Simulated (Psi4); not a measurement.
**SnH₃F: energy and gradient calculation**

The run: energy and gradient calculation of SnH₃F, multiplicity 3. Method and program: B3LYP/def2-TZVP, UKS, core potentials def2 (Psi4 1.11).

The geometry is that of the parent species in another charge or spin state. The geometry comes from this level: PBE0-D4/def2-TZVP.

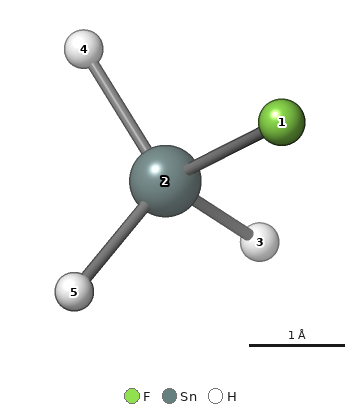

**Figure 1.** The structure as given in the input (ball-and-stick view, seen at a tilt; atoms are numbered from 1 in the order of the input). Sticks mark near contacts.

### Input (job.dat)
```
memory 1600 MB

molecule {
  0 3
  F     -1.285000     0.718300     1.005000
  Sn     0.100400    -0.065900    -0.079000
  H     -0.528400    -0.054800    -1.659100
  H      0.318900    -1.626500     0.560600
  H      1.444100     0.955200     0.131000
  units angstrom
  symmetry c1
}

set {
  basis                def2-TZVP
  reference            uks
  puream               true
  e_convergence        1e-09
  d_convergence        1e-08
  scf_type             pk
  dft_radial_points    99
  dft_spherical_points 590
  maxiter              200
}

gradient('b3lyp')
```

Hardware: 1 thread of Intel Xeon @ 2.50GHz (Skylake/Cascade Lake), 12 GiB of memory available, shared host.

Command:
```bash
psi4 -i job.dat -o job.out -n 1
```

### What the program printed
```
Psi4 1.11 release

gradient() will perform analytic gradient computation.

   => Loading Basis Set <=

    Name: DEF2-TZVP
    Role: ORBITAL
    Keyword: BASIS

    !!!  WARNING: ECP capability is in beta. Please check occupations closely.  !!!

         ---------------------------------------------------------
                                   SCF
                              UKS Reference
                        1 Threads,   1525 MiB Core
         ---------------------------------------------------------

  ==> Geometry <==

    Molecular point group: c1
    Full point group: C1

    Geometry (in Angstrom), charge = 0, multiplicity = 3:

       Center              X                  Y                   Z               Mass
    ------------   -----------------  -----------------  -----------------  -----------------
         F           -1.206574223033     0.682976775411     0.944079749273    18.998403162730
         SN           0.178825776967    -0.101223224589    -0.139920250727   119.902201630000
         H           -0.449974223033    -0.090123224589    -1.720020250727     1.007825032230
         H            0.397325776967    -1.661823224589     0.499679749273     1.007825032230
         H            1.522525776967     0.919876775411     0.070079749273     1.007825032230

  Running in c1 symmetry.

  Rotational constants: A =      2.06110  B =      0.25405  C =      0.25405 [cm^-1]
  Rotational constants: A =  61790.18739  B =   7616.21337  C =   7616.17163 [MHz]
  Nuclear repulsion =   80.464982137993800

  Charge       = 0
  Multiplicity = 3
  Electrons    = 34
  Nalpha       = 18
  Nbeta        = 16

  ==> Algorithm <==

  SCF Algorithm Type is PK.
  DIIS enabled.
  MOM disabled.
  Fractional occupation disabled.
  Guess Type is SAD.
  Energy threshold   = 1.00e-09
  Density threshold  = 1.00e-08
  Integral threshold = 1.00e-12

  ==> Primary Basis <==

  Basis Set: DEF2-TZVP
    Blend: DEF2-TZVP
    Number of shells: 39
    Number of basis functions: 99
    Number of Cartesian functions: 113
    Spherical Harmonics?: true
    Max angular momentum: 3

  Core potential: DEF2-TZVP
    Number of shells: 4
    Number of ECP primitives: 18
    Number of ECP core electrons: 28
    Max angular momentum: 3

  ==> DFT Potential <==

   => LibXC <=

    Version 7.1.2

   => Composite Functional: B3LYP <=

    B3LYP Hyb-GGA Exchange-Correlation Functional

    Deriv               =              1
    GGA                 =           TRUE
    Meta                =          FALSE

    Exchange Hybrid     =           TRUE
    MP2 Hybrid          =          FALSE

   => Exchange Functionals <=

    0.0800   Slater exchange
    0.7200         Becke 88

   => Exact (HF) Exchange <=

    0.2000               HF

   => Correlation Functionals <=

    0.1900   Vosko, Wilk & Nusair (VWN5_RPA)
    0.8100   Lee, Yang & Parr

   => LibXC Density Thresholds  <==

    XC_HYB_GGA_XC_B3LYP:  1.00E-15

   => Molecular Quadrature <=

    Radial Scheme          =       TREUTLER
    Pruning Scheme         =           NONE
    Nuclear Scheme         =       TREUTLER

    Blocking Scheme        =         OCTREE
    BS radius alpha        =              1
    Pruning alpha          =              1
    Radial Points          =             99
    Spherical Points       =            590
    Total Points           =         280558
    Total Blocks           =           2083
    Max Points             =            256
    Max Functions          =             98
    Weights Tolerance      =       1.00E-15

  ==> Integral Setup <==

  Using in-core PK algorithm.
   Calculation information:
      Number of atoms:                   5
      Number of AO shells:              39
      Number of primitives:             67
      Number of atomic orbitals:       113
      Number of basis functions:        99

      Integral cutoff                 1.00e-12
      Number of threads:                 1

  Performing in-core PK
  Using 24507450 doubles for integral storage.
  We computed 288992 shell quartets total.
  Whereas there are 304590 unique shell quartets.

  ==> DiskJK: Disk-Based J/K Matrices <==

    J tasked:                  Yes
    K tasked:                  Yes
    wK tasked:                  No
    Memory [MiB]:              732
    Schwarz Cutoff:          1E-12

  Cached 50.0% of DFT collocation blocks in 0.305 [GiB].

  Minimum eigenvalue in the overlap matrix is 3.9372415085E-03.
  Reciprocal condition number of the overlap matrix is 8.7077169930E-04.
    Using symmetric orthogonalization.

  ==> Pre-Iterations <==

  SCF Guess: Superposition of Atomic Densities via on-the-fly atomic UHF (no occupation information).

 WARNING: Atomic UHF is not converging! Try casting from a smaller basis or call Rob at CCMST.
   -------------------------
    Irrep   Nso     Nmo
   -------------------------
     A         99      99
   -------------------------
    Total      99      99
   -------------------------

  ==> Iterations <==

                        Total Energy        Delta E     RMS |[F,P]|

   @UKS iter SAD:  -314.58697652276948   -3.14587e+02   0.00000e+00
   @UKS iter   1:  -315.55719230476689   -9.70216e-01   8.10933e-03 ADIIS/DIIS
   @UKS iter   2:  -314.14247858881777    1.41471e+00   2.02893e-02 ADIIS/DIIS
   @UKS iter   3:  -315.74934895956721   -1.60687e+00   4.49334e-03 ADIIS/DIIS
   @UKS iter   4:  -315.80245684887223   -5.31079e-02   2.96258e-03 ADIIS/DIIS
   @UKS iter   5:  -315.82808120621269   -2.56244e-02   9.19195e-04 ADIIS/DIIS
   @UKS iter   6:  -315.83137754822008   -3.29634e-03   2.14653e-04 ADIIS/DIIS
   @UKS iter   7:  -315.83152882785981   -1.51280e-04   4.86981e-05 DIIS
   @UKS iter   8:  -315.83154237305592   -1.35452e-05   3.36529e-05 DIIS
   @UKS iter   9:  -315.83154620690277   -3.83385e-06   3.03558e-05 DIIS
   @UKS iter  10:  -315.83155218102655   -5.97412e-06   8.26782e-06 DIIS
   @UKS iter  11:  -315.83155381825270   -1.63723e-06   3.56766e-06 DIIS
   @UKS iter  12:  -315.83155471845447   -9.00202e-07   2.88483e-06 DIIS
   @UKS iter  13:  -315.83155504045300   -3.21999e-07   2.53613e-06 DIIS
   @UKS iter  14:  -315.83155516130910   -1.20856e-07   2.47452e-06 DIIS
   @UKS iter  15:  -315.83155581259854   -6.51289e-07   2.55826e-06 DIIS
   @UKS iter  16:  -315.83155532036892    4.92230e-07   2.64825e-06 DIIS
   @UKS iter  17:  -315.83155607127122   -7.50902e-07   2.78086e-06 DIIS
   @UKS iter  18:  -315.83155713031829   -1.05905e-06   2.68300e-06 DIIS
   @UKS iter  19:  -315.83156100474349   -3.87443e-06   2.90052e-06 DIIS
   @UKS iter  20:  -315.83156204396050   -1.03922e-06   3.62102e-06 DIIS
   @UKS iter  21:  -315.83155602062499    6.02334e-06   2.67672e-06 DIIS
   @UKS iter  22:  -315.83154990861055    6.11201e-06   4.10856e-06 DIIS
   @UKS iter  23:  -315.83156623842513   -1.63298e-05   3.96413e-05 DIIS
   @UKS iter  24:  -315.83156860137166   -2.36295e-06   3.10397e-05 DIIS
   @UKS iter  25:  -315.83155081978873    1.77816e-05   6.33069e-05 DIIS
   @UKS iter  26:  -315.83156114270093   -1.03229e-05   4.92289e-06 DIIS
   @UKS iter  27:  -315.83156250484632   -1.36215e-06   6.81254e-06 DIIS
   @UKS iter  28:  -315.83156237279451    1.32052e-07   6.73205e-06 DIIS
   @UKS iter  29:  -315.83154900650305    1.33663e-05   7.35195e-06 DIIS
   @UKS iter  30:  -315.83156691393140   -1.79074e-05   1.57545e-05 DIIS
   @UKS iter  31:  -315.83156609357206    8.20359e-07   1.23505e-05 DIIS
   @UKS iter  32:  -315.83156480069789    1.29287e-06   1.09645e-05 DIIS
   @UKS iter  33:  -315.83156803268190   -3.23198e-06   1.99664e-05 DIIS
   @UKS iter  34:  -315.83156812094978   -8.82679e-08   2.28989e-05 DIIS
   @UKS iter  35:  -315.83156809170731    2.92425e-08   1.57347e-05 DIIS
   @UKS iter  36:  -315.83157216685282   -4.07515e-06   2.70087e-05 DIIS
   @UKS iter  37:  -315.83156859458154    3.57227e-06   4.35724e-06 DIIS
   @UKS iter  38:  -315.83157263969838   -4.04512e-06   1.61718e-05 DIIS
   @UKS iter  39:  -315.83158149963407   -8.85994e-06   2.26024e-05 DIIS
   @UKS iter  40:  -315.83158285289954   -1.35327e-06   2.24872e-05 DIIS
   @UKS iter  41:  -315.83158566886254   -2.81596e-06   1.19441e-05 DIIS
   @UKS iter  42:  -315.83158111714511    4.55172e-06   3.07344e-05 DIIS
   @UKS iter  43:  -315.83158250810260   -1.39096e-06   2.75577e-05 DIIS
   @UKS iter  44:  -315.83158333997761   -8.31875e-07   2.57237e-05 DIIS
   @UKS iter  45:  -315.83158645382389   -3.11385e-06   1.59656e-05 DIIS
   @UKS iter  46:  -315.83158770699919   -1.25318e-06   9.66930e-06 DIIS
   @UKS iter  47:  -315.83158841300263   -7.06003e-07   1.38607e-06 DIIS
   @UKS iter  48:  -315.83158843558260   -2.25800e-08   5.18825e-07 DIIS
   @UKS iter  49:  -315.83158843757934   -1.99674e-09   1.27342e-07 DIIS
   @UKS iter  50:  -315.83158843774328   -1.63936e-10   1.33649e-08 DIIS
   @UKS iter  51:  -315.83158843773566    7.61702e-12   3.48588e-08 DIIS
   @UKS iter  52:  -315.83158843776619   -3.05249e-11   5.21208e-09 DIIS
  Energy and wave function converged.

  ==> Post-Iterations <==

   Electrons on quadrature grid:
      Nalpha   =   18.0000005450 ; deviation = 5.450e-07
      Nbeta    =   16.0000004270 ; deviation = 4.270e-07
      Ntotal   =   34.0000009720 ; deviation = 9.720e-07

   @Spin Contamination Metric:   8.734277024E-03
   @S^2 Expected:                2.000000000E+00
   @S^2 Observed:                2.008734277E+00
   @S   Expected:                1.000000000E+00
   @S   Observed:                1.000000000E+00

    Orbital Energies [Eh]
    ---------------------

    Alpha Occupied:

       1A    -24.685624     2A     -5.134110     3A     -3.478694
       4A     -3.472987     5A     -3.471354     6A     -1.189957
       7A     -1.064905     8A     -1.060148     9A     -1.056730
      10A     -1.052900    11A     -1.044551    12A     -0.579445
      13A     -0.466524    14A     -0.451011    15A     -0.433778
      16A     -0.405718    17A     -0.364893    18A     -0.109331

    Alpha Virtual:

      19A     -0.043506    20A      0.007414    21A      0.008183
      22A      0.067145    23A      0.076074    24A      0.102156
      25A      0.133530    26A      0.147782    27A      0.158389
      28A      0.259989    29A      0.269994    30A      0.293626
      31A      0.325342    32A      0.373191    33A      0.388478
      34A      0.562418    35A      0.597909    36A      0.604894
      37A      0.613330    38A      0.632746    39A      0.639706
      40A      0.644778    41A      0.734598    42A      0.742072
      43A      0.849683    44A      0.867815    45A      0.875426
      46A      0.928953    47A      0.983121    48A      1.036997
      49A      1.043300    50A      1.109026    51A      1.119594
      52A      1.208558    53A      1.541138    54A      1.571752
      55A      1.596491    56A      1.654502    57A      1.679103
      58A      1.727262    59A      1.952465    60A      1.957481
      61A      1.958081    62A      2.004175    63A      2.033537
      64A      2.121265    65A      2.181156    66A      2.201825
      67A      2.342573    68A      2.344670    69A      2.376972
      70A      2.389443    71A      2.452690    72A      2.464133
      73A      2.601981    74A      2.612761    75A      2.689473
      76A      2.724103    77A      3.204612    78A      3.229351
      79A      3.355593    80A      3.677341    81A      3.921984
      82A      6.841984    83A      6.842475    84A      6.842807
      85A      6.846900    86A      6.860647    87A      6.880157
      88A      6.889169    89A      8.231064    90A      8.231548
      91A      8.377421    92A      8.403305    93A      8.644372
      94A     36.356822    95A     36.849985    96A     36.852830
      97A     36.867338    98A     56.713585    99A    112.850554

    Beta Occupied:

       1A    -24.669145     2A     -5.130888     3A     -3.474951
       4A     -3.469770     5A     -3.469210     6A     -1.153873
       7A     -1.058435     8A     -1.056664     9A     -1.052579
      10A     -1.049941    11A     -1.036490    12A     -0.545235
      13A     -0.418154    14A     -0.416907    15A     -0.386747
      16A     -0.344130

    Beta Virtual:

      17A     -0.295824    18A     -0.041492    19A     -0.016585
      20A      0.019880    21A      0.024258    22A      0.075746
      23A      0.079516    24A      0.122565    25A      0.150629
      26A      0.172442    27A      0.174125    28A      0.274415
      29A      0.278357    30A      0.305757    31A      0.336178
      32A      0.401001    33A      0.403349    34A      0.573018
      35A      0.622420    36A      0.623293    37A      0.625787
      38A      0.646578    39A      0.653464    40A      0.654355
      41A      0.750861    42A      0.753432    43A      0.866229
      44A      0.884055    45A      0.885651    46A      0.944058
      47A      0.997281    48A      1.049957    49A      1.051859
      50A      1.128462    51A      1.132668    52A      1.220621
      53A      1.589627    54A      1.601512    55A      1.631503
      56A      1.686391    57A      1.697425    58A      1.750139
      59A      1.976588    60A      1.977154    61A      1.982826
      62A      2.038772    63A      2.045592    64A      2.156038
      65A      2.206032    66A      2.213255    67A      2.353650
      68A      2.354582    69A      2.386586    70A      2.397468
      71A      2.468219    72A      2.471564    73A      2.615697
      74A      2.649356    75A      2.730345    76A      2.741377
      77A      3.240422    78A      3.249794    79A      3.372385
      80A      3.690146    81A      3.947859    82A      6.870469
      83A      6.870977    84A      6.873138    85A      6.874058
      86A      6.889196    87A      6.890498    88A      6.906108
      89A      8.274658    90A      8.276090    91A      8.422540
      92A      8.428828    93A      8.675984    94A     36.359140
      95A     36.851623    96A     36.853652    97A     36.868270
      98A     56.730360    99A    112.834125

    Final Occupation by Irrep:
              A
    DOCC [    16 ]
    SOCC [     2 ]
    NA   [    18 ]
    NB   [    16 ]

  @UKS Final Energy:  -315.83158843776619

   => Energetics <=

    Nuclear Repulsion Energy =             80.4649821379938004
    One-Electron Energy =                -677.3164782146732250
    Two-Electron Energy =                 305.0232749672383079
    DFT Exchange-Correlation Energy =     -24.0033673283251012
    Empirical Dispersion Energy =           0.0000000000000000
    VV10 Nonlocal Energy =                  0.0000000000000000
    Total Energy =                       -315.8315884377661860

  UHF NO Occupations:
  HONO-2 :   16  A 1.9965422
  HONO-1 :   17  A 1.0000000
  HONO-0 :   18  A 1.0000000
  LUNO+0 :   19  A 0.0034578
  LUNO+1 :   20  A 0.0004588
  LUNO+2 :   21  A 0.0002059
  LUNO+3 :   22  A 0.0001459

Computation Completed

Properties will be evaluated at   0.000000,   0.000000,   0.000000 [a0]

Properties computed using the SCF density matrix

 Multipole Moments:

 ------------------------------------------------------------------------------------
     Multipole            Electronic (a.u.)      Nuclear  (a.u.)        Total (a.u.)
 ------------------------------------------------------------------------------------

 L = 1.  Multiply by 2.5417464519 to convert [e a0] to [Debye]
 Dipole X            :         10.7194397          -10.3086896            0.4107501
 Dipole Y            :         -6.3256912            5.8351159           -0.4905753
 Dipole Z            :         -8.2444422            8.0657507           -0.1786915
 Magnitude           :                                                    0.6643120

 ------------------------------------------------------------------------------------

	total time  =        137 seconds =       2.28 minutes

         ------------------------------------------------------------
                                   SCF GRAD
         ------------------------------------------------------------

  ==> Geometry <==

    Molecular point group: c1
    Full point group: C1

    Geometry (in Angstrom), charge = 0, multiplicity = 3:

       Center              X                  Y                   Z               Mass
    ------------   -----------------  -----------------  -----------------  -----------------
         F           -1.206574223033     0.682976775411     0.944079749273    18.998403162730
         SN           0.178825776967    -0.101223224589    -0.139920250727   119.902201630000
         H           -0.449974223033    -0.090123224589    -1.720020250727     1.007825032230
         H            0.397325776967    -1.661823224589     0.499679749273     1.007825032230
         H            1.522525776967     0.919876775411     0.070079749273     1.007825032230

  Nuclear repulsion =   80.464982137993800

  ==> Basis Set <==

  Basis Set: DEF2-TZVP
    Blend: DEF2-TZVP
    Number of shells: 39
    Number of basis functions: 99
    Number of Cartesian functions: 113
    Spherical Harmonics?: true
    Max angular momentum: 3

  Core potential: DEF2-TZVP
    Number of shells: 4
    Number of ECP primitives: 18
    Number of ECP core electrons: 28
    Max angular momentum: 3

  ==> DirectJKGrad: Integral-Direct SCF Gradients <==

    Gradient:                    1
    J tasked:                  Yes
    K tasked:                  Yes
    wK tasked:                  No
    Integrals threads:           1
    Schwarz Cutoff:          1E-12

  ==> DFT Potential <==

   => LibXC <=

    Version 7.1.2

   => Composite Functional: B3LYP <=

    B3LYP Hyb-GGA Exchange-Correlation Functional

    Deriv               =              1
    GGA                 =           TRUE
    Meta                =          FALSE

    Exchange Hybrid     =           TRUE
    MP2 Hybrid          =          FALSE

   => Exchange Functionals <=

    0.0800   Slater exchange
    0.7200         Becke 88

   => Exact (HF) Exchange <=

    0.2000               HF

   => Correlation Functionals <=

    0.1900   Vosko, Wilk & Nusair (VWN5_RPA)
    0.8100   Lee, Yang & Parr

   => LibXC Density Thresholds  <==

    XC_HYB_GGA_XC_B3LYP:  1.00E-15

   => Molecular Quadrature <=

    Radial Scheme          =       TREUTLER
    Pruning Scheme         =           NONE
    Nuclear Scheme         =       TREUTLER

    Blocking Scheme        =         OCTREE
    BS radius alpha        =              1
    Pruning alpha          =              1
    Radial Points          =             99
    Spherical Points       =            590
    Total Points           =         280558
    Total Blocks           =           2083
    Max Points             =            256
    Max Functions          =             98
    Weights Tolerance      =       1.00E-15

  -Total Gradient:
     Atom            X                  Y                   Z
    ------   -----------------  -----------------  -----------------
       1        0.053011575326    -0.030767387405    -0.041041514550
       2       -0.024365868525    -0.014250438330     0.034554080701
       3       -0.001726977229     0.012411608456     0.008363441946
       4       -0.013607045885     0.026155760191     0.000337079973
       5       -0.013307114315     0.006448138381    -0.002216853276

	total time  =         20 seconds =       0.33 minutes

    Psi4 run time: 0:02:36.67
```

### Key numbers

| quantity | value |
| --- | --- |
| outcome | converged |
| total energy | −315.831588 hartree |
| basis functions | 99 |
| largest force | 3.793 eV/Å |
| ⟨S²⟩ | 2.009 |
| dipole moment | 1.69 D |
| wall time | 2.6 min |
| peak memory | 0.74 GiB |
